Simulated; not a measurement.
# Single-point calculation, with input and output: MoSe

The run: single-point calculation of MoSe (Fm-3m, 2 atoms in the cell). Method and program: DFT PBE, scalar-relativistic, plane waves, PAW, no spin polarisation.

The structure was built on a prototype by a generator; it need not be a known phase. It belongs to a series of runs on one base structure; here: volume nm: 0.86 V/V0. Figures and captions count atoms from 1; the log counts them from 0 in places.

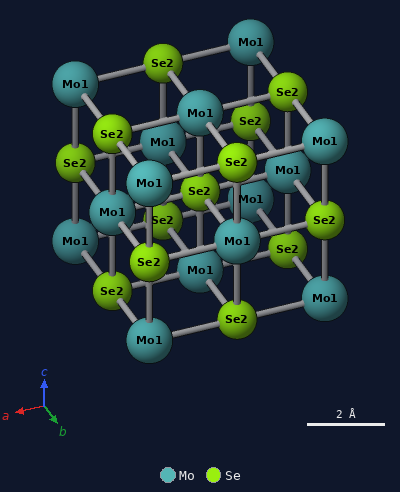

The structure (ball-and-stick view of the cell 4 times as large as that of the calculation, set on its symmetry axes, seen at an oblique angle; atoms are numbered from 1 in the order of the input). Near neighbours in the crystal (not all of them lie inside the picture): Mo has 6 Se at 2.48 Å; Se has 6 Mo at 2.48 Å.

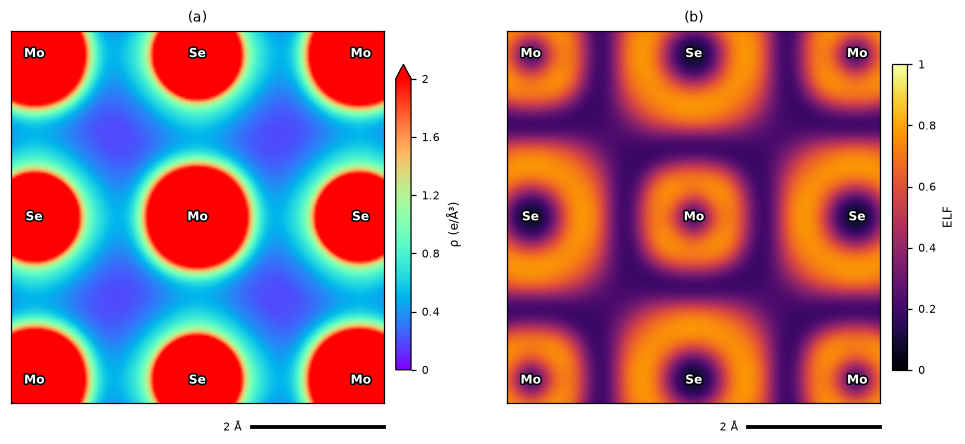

(a) valence charge density (pseudo); (b) ELF on the (010) plane of the conventional cell. The section cuts through Mo and Se sites. Mo–Se (2.48 Å): the density is about 0.51 e/Å³ at the midpoint; the ELF is about 0.35 at the midpoint. Away from the nuclei the density in this plane falls to 0.19 e/Å³ at its lowest. The strong features right at Mo lie inside the PAW spheres (semicore, d or f shells) and say nothing about bonding. Core electrons are frozen (PAW), so the fields are smoothed inside the atomic spheres.

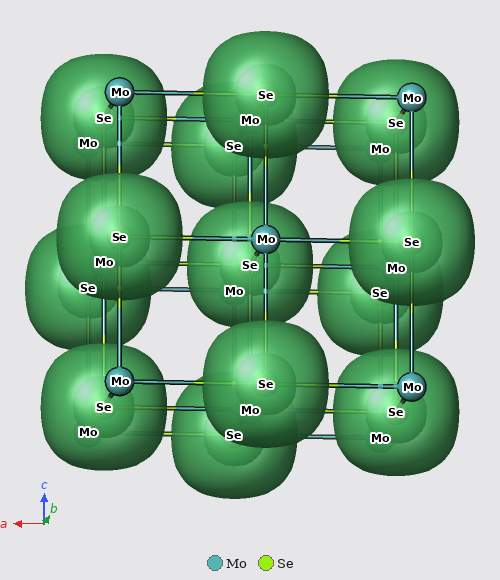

Isosurface of the electron localisation function at 0.6 (green), seen at an oblique angle. Only the valence region is drawn (cores and ρ < 0.01 e/Å³ removed). Sticks mark near contacts. The outline is the cell set on symmetry axes. Along the contacts the grid gives the following. Mo–Se (2.48 Å): the ELF is about 0.35 at the midpoint.

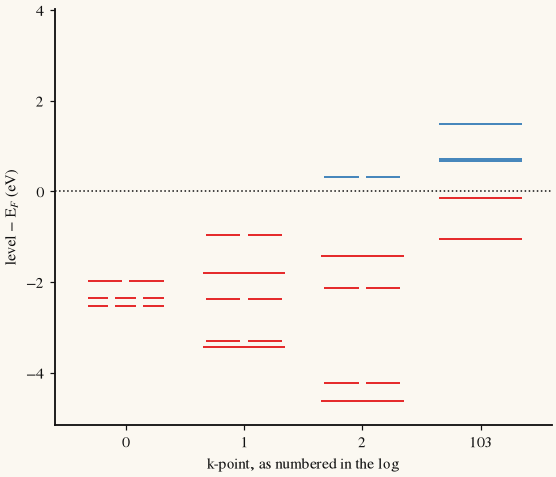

Kohn–Sham levels near the Fermi level (dotted) at the few k-points that the log prints; levels within 0.02 eV of each other stand side by side. The system is metallic on the full mesh.

These pictures come from the run below.

**Input**
```yaml
crystal:
  lattice:
    - [0.0, 2.4821826423, 2.4821826423]
    - [2.4821826423, 0.0, 2.4821826423]
    - [2.4821826423, 2.4821826423, 0.0]
  atoms:
    - { symbol: Mo, position: [0.0, 0.0, 0.0] }
    - { symbol: Se, position: [0.5, 0.5, 0.5] }
basis:
  ecutwfc: 420
kpoints:
  mp_grid: { grid: [14, 14, 14] }
hamiltonian:
  xc: pbe
scf:
  occupations: { method: gaussian, width: 0.1 }
  lower_state_search: "off"
output:
  forces: true
  stress: true
  eigenvalues: true
  write_density: true
  write_potential: true
  elf: true
  volumetric_format: npy
```

Launch command:
```bash
dft run input.yaml --threads 1 --pin off --max-ram 2560MiB --backend cpu --events-out ev --progress --plain --runs-dir out
```

**Log**
```
Engine: dft, x86_64-unknown-linux-gnu
Pseudopotentials: kind: paw
Pseudopotential: Mo, paw, valence charge 14, recommended cutoff 420 eV (normal), Mo.paw
Pseudopotential: Se, paw, valence charge 16, recommended cutoff 420 eV (normal), Se.paw
Functional definition: PBE
  parameter kappa = 0.804
  parameter beta = 0.06672455060314922
  exchange = pbe_x(kappa = kappa, mu = beta*pi^2/3)
  correlation = pbe_c(beta = beta)
Crystal: 2 atoms, lattice volume = 30.587 Å³
Basis set: ecut = 420 eV, 609 PW (Γ), exchange–correlation on 48×48×48 points (8 copies of the dense FFT grid, shifted against one another)
Bands: 19, of which v1, the nominal top of the filled ones, is band 15 counted from 1 (14 counted from 0)
Symmetry: 48 space group operations
Space group: Fm-3m (ITA 225), of the structure as read, at distance tolerance 3.1e-5 Å
k-points: 104 of 2744
Non-local potential: Mo, projectors of the file, l = 0: 3, l = 1: 2, l = 2: 2, l = 3: 1
Non-local potential: Se, projectors of the file, l = 0: 2, l = 1: 2, l = 2: 3, l = 3: 1
PAW form: soft (Blöchl's): semilocal exchange-correlation on the pseudo side does not see the compensation charge
PAW one-centre angular grid: Mo, 590 points (default); XC on 64 Gauss nodes
PAW one-centre angular grid: Se, 590 points (default); XC on 64 Gauss nodes
Initial density: superposition of atomic densities (neutral atoms: chi_scale 0, normalization atom), corrected by the library's trained network
Initial wavefunctions: pseudopotential atomic-orbital guess
Functional: x = pbe(κ = 0.804, μ = 0.2195149727645171), c = pbe(β = 0.06672455060314922)
SCF iter   1: F=—  HF=-10423.556802 eV  |F-HF|=—  |Δ(HF+E_count)|=         —  Δρ=9.29e-3  dr2=2.56e-2  ethr=1.77e-3  ⟨swp⟩=5.1  Hψ=9198  notcnv=0
preconditioner: auto → Kerker (q_TF=auto, 2.720 Å⁻¹)  [metal: Δε(μ)=0.042 eV  Ē_g=8.837 eV  σ=0.100 eV  W_gap=0.23  n_scr=14 (ndim 8)  ℏωp=23.3 eV  f_vac=0.000  D(μ)=2.30/eV (n_scr^D=26)]
SCF iter   2: F=—  HF=-10423.552596 eV  |F-HF|=—  |Δ(HF+E_count)|=   4.21e-3  Δρ=4.73e-3  dr2=5.00e-3  ethr=8.52e-5  ⟨swp⟩=1.0  Hψ=2812  notcnv=0
SCF iter   3: F=—  HF=-10423.551277 eV  |F-HF|=—  |Δ(HF+E_count)|=   1.32e-3  Δρ=1.37e-3  dr2=5.22e-4  ethr=1.67e-5  ⟨swp⟩=2.4  Hψ=3455  notcnv=0
SCF iter   4: F=—  HF=-10423.551140 eV  |F-HF|=—  |Δ(HF+E_count)|=   1.37e-4  Δρ=3.41e-4  dr2=3.00e-5  ethr=1.74e-6  ⟨swp⟩=2.7  Hψ=3394  notcnv=0
SCF iter   5: F=—  HF=-10423.551129 eV  |F-HF|=—  |Δ(HF+E_count)|=   1.05e-5  Δρ=1.35e-4  dr2=3.90e-6  ethr=9.99e-8  ⟨swp⟩=2.2  Hψ=3275  notcnv=0
SCF iter   6: F=—  HF=-10423.551129 eV  |F-HF|=—  |Δ(HF+E_count)|=   3.39e-7  Δρ=2.51e-5  dr2=1.37e-7  ethr=1.30e-8  ⟨swp⟩=2.1  Hψ=2586  notcnv=0
SCF iter   7: F=-10423.551129 eV  HF=-10423.551129 eV  |F-HF|=1.83e-9  |Δ(HF+E_count)|=   9.18e-8  Δρ=3.88e-6  dr2=2.29e-9  ethr=3.33e-10  ⟨swp⟩=7.2  Hψ=11066  notcnv=0
SCF 1 converged in 7 iterations: F = -10423.551129 eV  dr2 = 2.29e-9
  greatest PAW one-centre occupation: 1.000 electrons in one spin orbital (limit 2), on the Se atom at site 1 (counted from 0), in its partial waves of l = 2
SCF converged after 7 iterations
Free energy (F): -10423.551129 eV
Harris-Foulkes:  -10423.551129 eV  (|F-HF|=1.83e-9)
Internal energy: -10423.539647 eV  (E = F + TS)
E sigma→0 (E₀):  -10423.545388 eV
Entropy (-TS):   -0.011482 eV (-5.741 meV/atom)
Fermi energy:    19.908334 eV
--- Per-component energies (eV) ---
  E_band       = -306.224194
  E_kinetic    = 572.264832
  E_local      = -2685.881781  (includes V_loc(G=0)·N_el)
  E_nonlocal   = -448.026069
  E_hartree    = 1257.796029
  E_xc         = -291.090568
  E_vxc        = -331.971093  (∫ρ·V_xc dr)
  E_paw        = -5115.022326  (= ΣΔE_a)
  E_vpaw       = 71.798785  (= ΣTr[D̂ρ^β])
  E_aug_tail   = -0.000568  (compensation charges beyond the density's cutoff)
  E_ewald      = -3713.579196
  E_smearing   = -0.011482  (= −TS)
  E_closure    = -0.000000  (closes the sum)
  Σ components = -10423.551129   (vs F -10423.551129, Δ=0.00e0)
--- Forces (eV/Å), atoms counted from 1 ---
  atom   1  Mo    -0.00000000     0.00000000    -0.00000000
  atom   2  Se    -0.00000000     0.00000000     0.00000000
  max |Σ_I F_I| component: 6.61e-30 eV/Å
--- Stress (GPa, compression-positive) ---
       30.010223      -0.000000       0.000000
        0.000000      30.010223      -0.000000
        0.000000      -0.000000      30.010223
  P = ⅓ Tr σ = 30.0102 GPa (300.102 kbar)
--- Band table (eV; the first three rows and the last of 104) ---
  k-point 0: bands = ["-41.3149", "-29.6151", "-29.6151", "-29.5932", "-29.5932", "-29.5932", "-15.4621", "-15.4621", "-15.4621", "2.8882", "17.3739", "17.3739", "17.3739", "17.5697", "17.5697", "17.5697", "17.9359", "17.9359", "23.9837"]
  k-point 1: bands = ["-41.3140", "-29.6152", "-29.6152", "-29.5932", "-29.5931", "-29.5931", "-15.4740", "-15.4626", "-15.4626", "2.9703", "16.4868", "16.6104", "16.6104", "17.5358", "17.5358", "18.1157", "18.9394", "18.9394", "24.3808"]
  k-point 2: bands = ["-41.3115", "-29.6154", "-29.6154", "-29.5931", "-29.5929", "-29.5929", "-15.5073", "-15.4641", "-15.4641", "3.2092", "15.2872", "15.6866", "15.6866", "17.7800", "17.7800", "18.4954", "20.2247", "20.2247", "25.3097"]
  k-point 103: bands = ["-41.2921", "-29.6156", "-29.6119", "-29.5927", "-29.5918", "-29.5904", "-15.6096", "-15.5841", "-15.5403", "4.6708", "13.2639", "13.4786", "13.5788", "18.8596", "19.7576", "20.5818", "20.6299", "21.3930", "28.0540"]
```

**Key numbers**

```tsv
quantity	value
outcome	converged
space group (tolerance 0.01 Å)	Fm-3m (225)
electrons treated	30
free energy	−10423.5511 eV
Fermi energy	19.908 eV
gap on the k-point mesh	none (metallic)
pressure	30.01 GPa
largest force (length of the vector)	under 0.001 eV/Å
hardware	1 thread of Intel Xeon (Granite Rapids), 32 GiB of memory available, shared host
wall time	2.1 s
peak memory	0.41 GiB
```

**Remarks**

The cell is under a pressure of 30 GPa at this level, so it is not at its equilibrium volume.
